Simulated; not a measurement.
**Slab bands of 1 layer of Bi on Au(111)**

Wanted: the bands of 1 layer of Bi on Au(111), and its levels against the vacuum.

Main program and level: unnamed code; plane-wave DFT, PBE, built-in PAW, in the first sound run; inputs show where later runs differ.

## Step 1: The starting structure

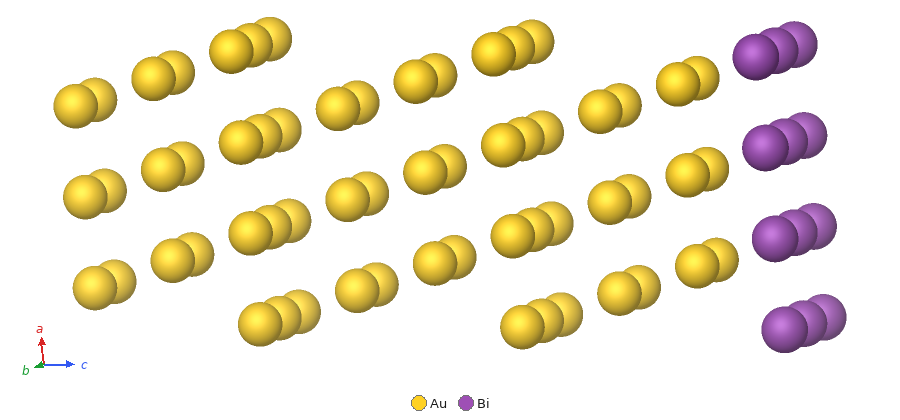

Start, viewed from the side, with the c axis across the page; gold yellow, bismuth purple. 3×2×1 cells are drawn. Some periodic images of atoms are drawn too.

The cell holds 9 atoms: 8 Au and 1 Bi. Cell: a = 2.885 Å, b = 2.885 Å, c = 36.845 Å, α = 90.0°, β = 90.0°, γ = 60.0°. Vacuum lies along c.

Structure file:

```cif
data_structure
_symmetry_space_group_name_H-M 'P 1'
_symmetry_Int_Tables_number 1
_cell_length_a 2.8850
_cell_length_b 2.8850
_cell_length_c 36.8447
_cell_angle_alpha 90.000
_cell_angle_beta 90.000
_cell_angle_gamma 60.000
_cell_volume 265.58
loop_
_atom_site_label
_atom_site_type_symbol
_atom_site_fract_x
_atom_site_fract_y
_atom_site_fract_z
_atom_site_occupancy
Au1 Au 0.33333 0.33333 0.24427 1
Au2 Au 0.66667 0.66667 0.30820 1
Au3 Au 0.00000 0.00000 0.37213 1
Au4 Au 0.33333 0.33333 0.43607 1
Au5 Au 0.66667 0.66667 0.50000 1
Au6 Au 0.00000 0.00000 0.56393 1
Au7 Au 0.33333 0.33333 0.62787 1
Au8 Au 0.66667 0.66667 0.69180 1
Bi9 Bi 0.00000 0.00000 0.75573 1
```

## Step 2: Relaxation

The structure is relaxed first, because levels and dipoles at a surface follow the positions of the outer atoms.

Contents of input.yaml:

```yaml
crystal:
  lattice:
    - [2.8849956672, 0.0, 0.0]
    - [1.4424978336, 2.4984795376, 0.0]
    - [0.0, 0.0, 36.8447127863]
  atoms:
    - { symbol: Au, position: [0.3333333333, 0.3333333333, 0.244268426] }
    - { symbol: Au, position: [0.6666666667, 0.6666666667, 0.3082013195] }
    - { symbol: Au, position: [0.0, 0.0, 0.372134213] }
    - { symbol: Au, position: [0.3333333333, 0.3333333333, 0.4360671065] }
    - { symbol: Au, position: [0.6666666667, 0.6666666667, 0.5] }
    - { symbol: Au, position: [0.0, 0.0, 0.5639328935] }
    - { symbol: Au, position: [0.3333333333, 0.3333333333, 0.627865787] }
    - { symbol: Au, position: [0.6666666667, 0.6666666667, 0.6917986805] }
    - { symbol: Bi, position: [0.0, 0.0, 0.755731574] }
kpoints:
  mp_grid: { grid: [18, 18, 1] }
hamiltonian:
  xc: pbe
scf:
  occupations: { method: fermi_dirac, width: 0.1 }
  convergence: { dr2_threshold: 1.0e-08 }
efield:
  axis: 3
  dipole_correction: true
  ramp_position: 0.97
  ramp_width: 0.06
relax:
  f_tol: 0.01
  max_steps: 60
  constraints: [{ sites: [2, 3, 4, 5] }]
output:
  write_potential: true
  write_density: true
  volumetric_format: npy
```

Launch:

```bash
> dft run input.yaml --threads 4 --pin off --max-ram 12288MiB --backend cpu --events-out ev --progress --plain --runs-dir out
```

Numbers of over 12 decimals in the logs are rounded to 6 here.

The program printed:

```text
Engine: dft, aarch64-unknown-linux-gnu
Pseudopotentials: kind: paw
Pseudopotential: Au, paw, valence charge 19, recommended cutoff 420 eV (normal), Au.paw
Pseudopotential: Bi, paw, valence charge 15, recommended cutoff 420 eV (normal), Bi.paw
Functional definition: PBE
  parameter kappa = 0.804
  parameter beta = 0.066725
  exchange = pbe_x(kappa = kappa, mu = beta*pi^2/3)
  correlation = pbe_c(beta = beta)
Crystal: 9 atoms, lattice volume = 265.580 Å³
Basis set: ecut = 420 eV, 5199 PW (Γ), exchange–correlation on 40×40×500 points (8 copies of the dense FFT grid, shifted against one another)
Bands: 101, of which v1, the nominal top of the filled ones, is band 84 counted from 1 (83 counted from 0)
Symmetry: 6 space group operations
Space group: P3m1 (ITA 156), of the structure as read, at distance tolerance 6.4e-5 Å
k-points: 37 of 324 (time reversal used)
Non-local potential: Au, projectors of the file, l = 0: 3, l = 1: 2, l = 2: 2, l = 3: 1
Non-local potential: Bi, projectors of the file, l = 0: 2, l = 1: 2, l = 2: 2, l = 3: 2
PAW form: soft (Blöchl's): semilocal exchange-correlation on the pseudo side does not see the compensation charge
PAW one-centre angular grid: Au, 590 points (default); XC on 64 Gauss nodes
PAW one-centre angular grid: Bi, 590 points (default); XC on 64 Gauss nodes
Initial density: superposition of atomic densities (neutral atoms: chi_scale 0, normalization atom), corrected by the library's trained network
Initial wavefunctions: pseudopotential atomic-orbital guess
Functional: x = pbe(κ = 0.804, μ = 0.219515), c = pbe(β = 0.066725)
SCF iter   1: F=—  HF=-117588.857011 eV  |F-HF|=—  |Δ(HF+E_count)|=         —  Δρ=5.17e-3  dr2=7.83e0  ethr=1.77e-3  p=0.010 e·Å  D=6.83e-3 V/Å  ΔV_dip=-0.25 eV  dr2_dipole=9.79e0  V_vac-E_F(+/−)=4.11/4.37 eV  ⟨swp⟩=7.4  Hψ=15461  notcnv=0  defer=177
efield: sawtooth ramp at fractional position 0.9700 (set: `efield.ramp_position`, or a place that a band, a saddle search or an elastic batch's reference lends), width 0.0600; the density the first Hamiltonian is built on has a dipole p = 0.010 e·Å; the dipole correction subtracts the counter field D = 6.83e-3 V/Å, which shifts the + side's vacuum level by -0.25 eV against the − side's; the planar-averaged density in the ramp window peaks in size at 2.9e-5 e/Å³
preconditioner: auto → LDOS  [metal: Δε(μ)=0.055 eV  Ē_g=11.570 eV  σ=0.100 eV  W_gap=0.14  n_scr=46 (ndim 8)  ℏωp=23.1 eV  f_vac=0.397  D(μ)=2.65/eV (n_scr^D=14)  β→1.0]
SCF iter   2: F=—  HF=-117588.746262 eV  |F-HF|=—  |Δ(HF+E_count)|=   1.11e-1  Δρ=2.64e-3  dr2=6.27e-1  ethr=1.77e-3  p=0.093 e·Å  D=6.35e-2 V/Å  ΔV_dip=-2.34 eV  dr2_dipole=6.24e-1  V_vac-E_F(+/−)=2.92/5.26 eV  ⟨swp⟩=2.2  Hψ=4575  notcnv=0  defer=233
SCF iter   3: F=—  HF=-117588.730882 eV  |F-HF|=—  |Δ(HF+E_count)|=   1.54e-2  Δρ=5.04e-4  dr2=1.10e-2  ethr=3.76e-4  p=0.078 e·Å  D=5.35e-2 V/Å  ΔV_dip=-1.97 eV  dr2_dipole=1.41e-2  V_vac-E_F(+/−)=3.14/5.11 eV  ⟨swp⟩=1.9  Hψ=4007  notcnv=0  defer=234
SCF iter   4: F=—  HF=-117588.731679 eV  |F-HF|=—  |Δ(HF+E_count)|=   7.97e-4  Δρ=3.06e-4  dr2=4.39e-4  ethr=6.59e-6  p=0.083 e·Å  D=5.63e-2 V/Å  ΔV_dip=-2.07 eV  dr2_dipole=7.72e-5  V_vac-E_F(+/−)=3.09/5.16 eV  ⟨swp⟩=2.2  Hψ=5532  notcnv=0  defer=229
SCF iter   5: F=—  HF=-117588.731591 eV  |F-HF|=—  |Δ(HF+E_count)|=   8.73e-5  Δρ=8.22e-5  dr2=8.46e-5  ethr=2.63e-7  p=0.083 e·Å  D=5.63e-2 V/Å  ΔV_dip=-2.08 eV  dr2_dipole=4.56e-7  V_vac-E_F(+/−)=3.09/5.16 eV  ⟨swp⟩=2.9  Hψ=7337  notcnv=0  defer=229
SCF iter   6: F=—  HF=-117588.731540 eV  |F-HF|=—  |Δ(HF+E_count)|=   5.08e-5  Δρ=4.69e-5  dr2=1.65e-5  ethr=5.07e-8  p=0.083 e·Å  D=5.66e-2 V/Å  ΔV_dip=-2.08 eV  dr2_dipole=9.63e-9  V_vac-E_F(+/−)=3.09/5.17 eV  ⟨swp⟩=2.3  Hψ=5520  notcnv=0  defer=229
SCF iter   7: F=—  HF=-117588.731514 eV  |F-HF|=—  |Δ(HF+E_count)|=   2.62e-5  Δρ=1.21e-5  dr2=9.17e-7  ethr=9.87e-9  p=0.083 e·Å  D=5.66e-2 V/Å  ΔV_dip=-2.09 eV  dr2_dipole=1.08e-7  V_vac-E_F(+/−)=3.08/5.17 eV  ⟨swp⟩=2.1  Hψ=5395  notcnv=0  defer=229
SCF iter   8: F=—  HF=-117588.731387 eV  |F-HF|=—  |Δ(HF+E_count)|=   1.28e-4  Δρ=5.66e-6  dr2=2.82e-7  ethr=5.49e-10  p=0.083 e·Å  D=5.66e-2 V/Å  ΔV_dip=-2.09 eV  dr2_dipole=3.15e-9  V_vac-E_F(+/−)=3.08/5.17 eV  ⟨swp⟩=2.2  Hψ=5718  notcnv=0  defer=227
SCF iter   9: F=—  HF=-117588.731387 eV  |F-HF|=—  |Δ(HF+E_count)|=   1.73e-8  Δρ=1.26e-6  dr2=3.04e-8  ethr=1.69e-10  p=0.083 e·Å  D=5.67e-2 V/Å  ΔV_dip=-2.09 eV  dr2_dipole=9.25e-9  V_vac-E_F(+/−)=3.08/5.17 eV  ⟨swp⟩=2.1  Hψ=5320  notcnv=0  defer=227
SCF iter  10: F=-117588.731387 eV  HF=-117588.731387 eV  |F-HF|=6.40e-10  |Δ(HF+E_count)|=   1.27e-8  Δρ=6.34e-7  dr2=2.80e-9  ethr=5.99e-12  p=0.083 e·Å  D=5.67e-2 V/Å  ΔV_dip=-2.09 eV  dr2_dipole=1.39e-10  V_vac-E_F(+/−)=3.08/5.17 eV  ⟨swp⟩=10.5  Hψ=26447  notcnv=0
SCF 1 converged in 10 iterations: F = -117588.731387 eV  dr2 = 2.80e-9
  greatest PAW one-centre occupation: 1.000 electrons in one spin orbital (limit 2), on the Au atom at site 3 (counted from 0), in its partial waves of l = 0
relax step   1: F+E_penalty+E_count = -117588.73138660 eV  Δ(F+E_penalty+E_count) = +0.000e0 eV  max|allowed force component| = 1.748e0 eV/Å  Δτ_max = 0.0000 Å  (10 SCF iters, accepted)
Initial density: handed on by an earlier stage of this run
Initial wavefunctions: those handed on with the density
iter 1 solved again at ethr=2.98e-4 eV; its pass at ethr=3.10e-3 eV (dr2=4.98e-1 eV) is discarded
SCF iter   1: F=—  HF=-117588.999066 eV  |F-HF|=—  |Δ(HF+E_count)|=         —  Δρ=3.92e-3  dr2=5.22e-1  ethr=2.98e-4  p=0.083 e·Å  D=5.67e-2 V/Å  ΔV_dip=-2.09 eV  dr2_dipole=3.78e-1  V_vac-E_F(+/−)=3.14/5.22 eV  ⟨swp⟩=1.5  Hψ=14711  notcnv=0  defer=226
efield: sawtooth ramp at fractional position 0.9700 (set: `efield.ramp_position`, or a place that a band, a saddle search or an elastic batch's reference lends), width 0.0600; the density the first Hamiltonian is built on has a dipole p = 0.083 e·Å; the dipole correction subtracts the counter field D = 5.67e-2 V/Å, which shifts the + side's vacuum level by -2.09 eV against the − side's; the planar-averaged density in the ramp window peaks in size at 1.1e-5 e/Å³
preconditioner: auto → LDOS  [metal: Δε(μ)=0.021 eV  Ē_g=11.451 eV  σ=0.100 eV  W_gap=0.05  n_scr=46 (ndim 8)  ℏωp=23.1 eV  f_vac=0.391  D(μ)=3.32/eV (n_scr^D=16)  β→1.0]
SCF iter   2: F=—  HF=-117588.988303 eV  |F-HF|=—  |Δ(HF+E_count)|=   1.08e-2  Δρ=1.66e-3  dr2=3.27e-2  ethr=2.98e-4  p=0.072 e·Å  D=4.92e-2 V/Å  ΔV_dip=-1.81 eV  dr2_dipole=9.15e-3  V_vac-E_F(+/−)=3.35/5.16 eV  ⟨swp⟩=1.9  Hψ=3874  notcnv=0  defer=226
[...]
SCF iter   8: F=—  HF=-117589.103838 eV  |F-HF|=—  |Δ(HF+E_count)|=   4.68e-7  Δρ=3.81e-6  dr2=7.51e-8  ethr=1.40e-10  p=0.070 e·Å  D=4.76e-2 V/Å  ΔV_dip=-1.75 eV  dr2_dipole=7.97e-9  V_vac-E_F(+/−)=3.48/5.23 eV  ⟨swp⟩=2.3  Hψ=5594  notcnv=0  defer=242
SCF iter   9: F=-117589.103838 eV  HF=-117589.103838 eV  |F-HF|=1.06e-8  |Δ(HF+E_count)|=   5.15e-9  Δρ=9.04e-7  dr2=2.07e-9  ethr=5.99e-12  p=0.070 e·Å  D=4.76e-2 V/Å  ΔV_dip=-1.75 eV  dr2_dipole=3.50e-10  V_vac-E_F(+/−)=3.48/5.23 eV  ⟨swp⟩=8.7  Hψ=29304  notcnv=0
SCF 3 converged in 9 iterations: F = -117589.103838 eV  dr2 = 2.07e-9
  greatest PAW one-centre occupation: 1.000 electrons in one spin orbital (limit 2), on the Au atom at site 2 (counted from 0), in its partial waves of l = 0
relax step   3: F+E_penalty+E_count = -117589.10383807 eV  Δ(F+E_penalty+E_count) = -1.197e-1 eV  max|allowed force component| = 2.908e-1 eV/Å  Δτ_max = 0.1978 Å  (9 SCF iters, accepted)
[...]
relax step   4: F+E_penalty+E_count = -117589.15898359 eV  Δ(F+E_penalty+E_count) = -5.515e-2 eV  max|allowed force component| = 1.204e-1 eV/Å  Δτ_max = 0.2000 Å  (10 SCF iters, accepted)
[...]
relax step   5: F+E_penalty+E_count = -117589.17456972 eV  Δ(F+E_penalty+E_count) = -1.559e-2 eV  max|allowed force component| = 1.060e-2 eV/Å  Δτ_max = 0.1901 Å  (9 SCF iters, accepted)
SCF iter   1: F=—  HF=-117589.174805 eV  |F-HF|=—  |Δ(HF+E_count)|=         —  Δρ=1.68e-4  dr2=1.51e-3  ethr=3.91e-6  p=0.063 e·Å  D=4.30e-2 V/Å  ΔV_dip=-1.59 eV  dr2_dipole=1.43e-3  V_vac-E_F(+/−)=3.69/5.28 eV  ⟨swp⟩=3.2  Hψ=8806  notcnv=0  defer=235
efield: sawtooth ramp at fractional position 0.9700 (set: `efield.ramp_position`, or a place that a band, a saddle search or an elastic batch's reference lends), width 0.0600; the density the first Hamiltonian is built on has a dipole p = 0.063 e·Å; the dipole correction subtracts the counter field D = 4.30e-2 V/Å, which shifts the + side's vacuum level by -1.59 eV against the − side's; the planar-averaged density in the ramp window peaks in size at 1.3e-5 e/Å³
preconditioner: auto → LDOS  [metal: Δε(μ)=0.065 eV  Ē_g=11.316 eV  σ=0.100 eV  W_gap=0.16  n_scr=46 (ndim 8)  ℏωp=23.1 eV  f_vac=0.369  D(μ)=3.07/eV (n_scr^D=16)  β→1.0]
SCF iter   2: F=—  HF=-117589.174776 eV  |F-HF|=—  |Δ(HF+E_count)|=   2.92e-5  Δρ=7.80e-5  dr2=1.61e-4  ethr=9.03e-7  p=0.063 e·Å  D=4.28e-2 V/Å  ΔV_dip=-1.58 eV  dr2_dipole=1.29e-4  V_vac-E_F(+/−)=3.70/5.28 eV  ⟨swp⟩=1.1  Hψ=4344  notcnv=0  defer=235
SCF iter   3: F=—  HF=-117589.174784 eV  |F-HF|=—  |Δ(HF+E_count)|=   8.17e-6  Δρ=7.04e-5  dr2=4.32e-5  ethr=9.66e-8  p=0.063 e·Å  D=4.27e-2 V/Å  ΔV_dip=-1.57 eV  dr2_dipole=2.31e-6  V_vac-E_F(+/−)=3.70/5.27 eV  ⟨swp⟩=2.1  Hψ=5508  notcnv=0  defer=235
SCF iter   4: F=—  HF=-117589.174765 eV  |F-HF|=—  |Δ(HF+E_count)|=   1.97e-5  Δρ=1.53e-5  dr2=1.74e-6  ethr=2.58e-8  p=0.063 e·Å  D=4.27e-2 V/Å  ΔV_dip=-1.57 eV  dr2_dipole=7.32e-8  V_vac-E_F(+/−)=3.70/5.28 eV  ⟨swp⟩=2.5  Hψ=5777  notcnv=0  defer=235
SCF iter   5: F=—  HF=-117589.174636 eV  |F-HF|=—  |Δ(HF+E_count)|=   1.29e-4  Δρ=3.27e-6  dr2=3.02e-8  ethr=1.04e-9  p=0.063 e·Å  D=4.27e-2 V/Å  ΔV_dip=-1.57 eV  dr2_dipole=4.92e-10  V_vac-E_F(+/−)=3.70/5.28 eV  ⟨swp⟩=3.0  Hψ=6483  notcnv=0  defer=235
SCF iter   6: F=-117589.174636 eV  HF=-117589.174636 eV  |F-HF|=1.03e-9  |Δ(HF+E_count)|=   4.76e-8  Δρ=1.21e-6  dr2=9.71e-9  ethr=5.99e-12  p=0.063 e·Å  D=4.27e-2 V/Å  ΔV_dip=-1.57 eV  dr2_dipole=3.38e-9  V_vac-E_F(+/−)=3.70/5.28 eV  ⟨swp⟩=10.9  Hψ=28032  notcnv=0
SCF 6 converged in 6 iterations: F = -117589.174636 eV  dr2 = 9.71e-9
relax step   6: F+E_penalty+E_count = -117589.17463566 eV  Δ(F+E_penalty+E_count) = -6.594e-5 eV  max|allowed force component| = 1.028e-3 eV/Å  Δτ_max = 0.0153 Å  (6 SCF iters, accepted)
NSCF: frozen V_eff on 37 k-points
the band table was solved once a step of the walk had ended and its energy, with any forces and stress, was formed, with the checks that follow a solve (20238 applications of the Hamiltonian). They found nothing against the state; the energy, forces and stress were not computed again (output.eigenvalues in the input reference)
WARN: The output density's exchange-correlation potential varies sharply where the density is thin. Do not read a vacuum level from v_tot or v_xc, or from such a field of the output density. On a cell that repeats whose density bears no net charge and no dipole along the vacuum's axis use v_es (v_loc + v_h of the components); under efield.dipole_correction with no amplitude use v_es + v_field, which holds any externa [...]
SCF converged after 6 iterations
Free energy (F): -117589.174636 eV
Harris-Foulkes:  -117589.174636 eV  (|F-HF|=1.03e-9)
Internal energy: -117589.073875 eV  (E = F + TS)
E sigma→0 (E₀):  -117589.124255 eV
Entropy (-TS):   -0.100761 eV (-11.196 meV/atom)
Fermi energy:    10.256802 eV
Dipole field:    D = 0.042616 V/Å  (p = 0.062547 e·Å, saw-weighted, corrected)
Work function:   Φ+ = 3.7045 eV   Φ− = 5.2747 eV
Levels:          The Fermi level and band energies are counted from a zero that moves with the ramp; work functions are not
--- Per-component energies (eV) ---
  E_band       = -3321.125421
  E_kinetic    = 5146.120631
  E_local      = -389538.269517  (includes V_loc(G=0)·N_el)
  E_nonlocal   = 1154.947162
  E_hartree    = 192720.717595
  E_xc         = -1977.091008
  E_vxc        = -2348.323646  (∫ρ·V_xc dr)
  E_paw        = -88316.911630  (= ΣΔE_a)
  E_vpaw       = -3178.167030  (= ΣTr[D̂ρ^β])
  E_aug_tail   = 0.011170  (compensation charges beyond the density's cutoff)
  E_efield     = 0.001333  (sawtooth field / dipole correction)
  E_vefield    = 1.099042  (∫n·V_field dr)
  E_ewald      = 163221.400390
  E_smearing   = -0.100761  (= −TS)
  E_closure    = -0.000000  (closes the sum)
  Σ components = -117589.174636   (vs F -117589.174636, Δ=0.00e0)
--- Forces (eV/Å), atoms counted from 1 ---
  atom   1  Au     0.00000000     0.00000000    -0.00029120
  atom   2  Au     0.00000000     0.00000000    -0.00025825
  atom   3  Au    -0.00000000    -0.00000000    -0.39629263
  atom   4  Au     0.00000000     0.00000000     0.00002089
  atom   5  Au    -0.00000000     0.00000000    -0.00512777
  atom   6  Au     0.00000000     0.00000000     0.40197941
  atom   7  Au    -0.00000000    -0.00000000     0.00043219
  atom   8  Au    -0.00000000     0.00000000     0.00058993
  atom   9  Bi    -0.00000000     0.00000000    -0.00102782
  max |Σ_I F_I| component: 2.47e-5 eV/Å
--- Band table (eV; the first three rows and the last of 37) ---
  k-point 0: bands = [... 80 lower, 7.9054, 8.1391, 8.1391, 8.1490, 8.2780, 8.2780, 9.8344, 10.6196, ... 13 higher]
  k-point 1: bands = [... 80 lower, 7.9071, 8.0231, 8.1412, 8.1897, 8.2808, 8.8102, 10.1026, 10.7893, ... 13 higher]
  k-point 2: bands = [... 80 lower, 7.9102, 8.0424, 8.1457, 8.2891, 8.5877, 9.4004, 10.6361, 11.3031, ... 13 higher]
  k-point 36: bands = [... 80 lower, 11.9135, 12.8794, 12.9145, 12.9332, 13.1065, 13.2748, 13.3822, 13.4632, ... 13 higher]
--- Relaxed structure (6 steps of the walk, 6 accepted, 0 SCFs on fresh bases) ---
  F+E_penalty+E_count = -117589.17463566 eV   max|allowed force component| = 1.028e-3 eV/Å
  atoms:
    - { symbol: Au, position: [0.333333, 0.333333, 0.237437] }
    - { symbol: Au, position: [0.666667, 0.666667, 0.305463] }
    - { symbol: Au, position: [0.0, 0.0, 0.372134] }
    - { symbol: Au, position: [0.333333, 0.333333, 0.4360671065] }
    - { symbol: Au, position: [0.666667, 0.666667, 0.500000] }
    - { symbol: Au, position: [0.0, 0.0, 0.563933] }
    - { symbol: Au, position: [0.333333, 0.333333, 0.630739] }
    - { symbol: Au, position: [0.666667, 0.666667, 0.698481] }
    - { symbol: Bi, position: [2.0476123594264523e-17, 0, 0.777394] }
```

It took 3.1 min on 4 threads of Arm Neoverse V1, shared host; peak memory 1.2 GiB; 12 min of CPU time.

Step by step:

| step | energy less that of the first step (eV) | largest force component (eV/Å) |
| --- | --- | --- |
| 1 | 0.0000 | 1.7481 |
| 2 | -0.2527 | 0.4931 |
| 3 | -0.3725 | 0.2908 |
| 4 | -0.4276 | 0.1204 |
| 5 | -0.4432 | 0.0106 |
| 6 | -0.4432 | 0.0010 |

The run keeps the 6 symmetry operations that it works with, so distortions that break them were not tested.

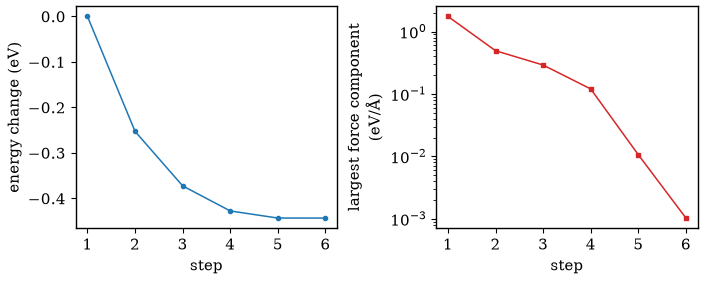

Energy and largest force along the relaxation.

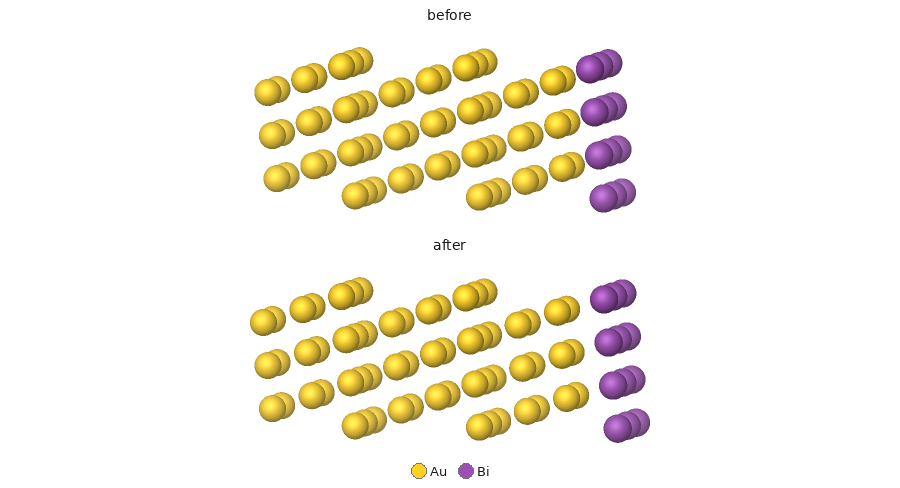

Before and after, at one scale.

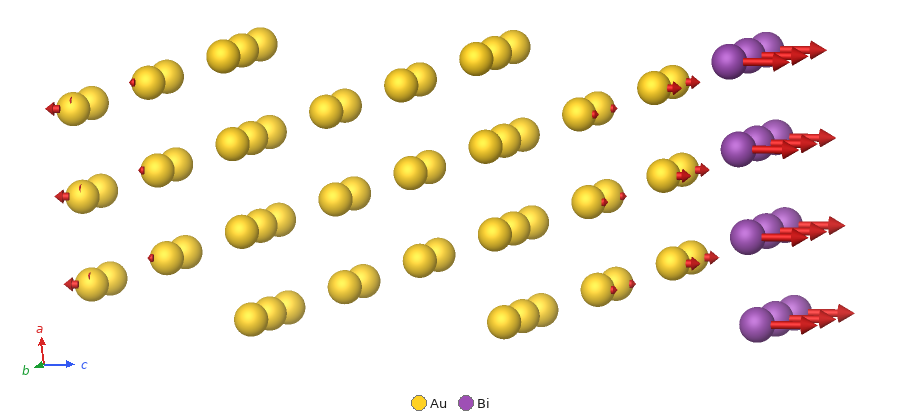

Displacements in the relaxation, exaggerated; the longest in the cell stands for 0.80 Å. 3×2×1 cells are drawn. Some periodic images of atoms are drawn too.

The atoms that moved most (Å):

```
atom     dx     dy      dz  length
 Bi9  0.000  0.000   0.798   0.798
 Au1  0.000  0.000  -0.252   0.252
 Au8  0.000  0.000   0.246   0.246
 Au7  0.000  0.000   0.106   0.106
 Au2  0.000  0.000  -0.101   0.101
```

The relaxed structure:

```cif
data_structure
_symmetry_space_group_name_H-M 'P 1'
_symmetry_Int_Tables_number 1
_cell_length_a 2.8850
_cell_length_b 2.8850
_cell_length_c 36.8447
_cell_angle_alpha 90.000
_cell_angle_beta 90.000
_cell_angle_gamma 60.000
_cell_volume 265.58
loop_
_atom_site_label
_atom_site_type_symbol
_atom_site_fract_x
_atom_site_fract_y
_atom_site_fract_z
_atom_site_occupancy
Au1 Au 0.33333 0.33333 0.23744 1
Au2 Au 0.66667 0.66667 0.30546 1
Au3 Au 0.00000 0.00000 0.37213 1
Au4 Au 0.33333 0.33333 0.43607 1
Au5 Au 0.66667 0.66667 0.50000 1
Au6 Au 0.00000 0.00000 0.56393 1
Au7 Au 0.33333 0.33333 0.63074 1
Au8 Au 0.66667 0.66667 0.69848 1
Bi9 Bi 0.00000 0.00000 0.77739 1
```

Numbers from this step:

| Item | Value |
| --- | --- |
| energy at zero smearing | -117589.1243 eV |
| work function, upper face | 3.704 eV |
| work function, lower face | 5.275 eV |
| dipole along the normal | 0.06255 e·Å |
| step between the vacuum levels | -1.570 eV |

The relaxation took 6 steps and lowered the energy by 0.44 eV; the largest force on the free atoms ends at 0.0010 eV/Å.

The work function of the upper face is 3.70 eV.

(Continued in part 2 of 3.)

[Logs are printed without paths, hosts, clocks, repeated set-up lines and the standing remarks that a program may print on its own settings, such as how far it seeks lower states.]

[Hosts, paths, dates, database ids (printed as entryN), source tags and the programs' standing remarks are cut or masked in the printed files.]

[Maps of the electrostatic potential energy from the program leave out the sawtooth potential of an applied field or a dipole correction, so their vacuum need not be flat; planar profiles and work functions include it.]
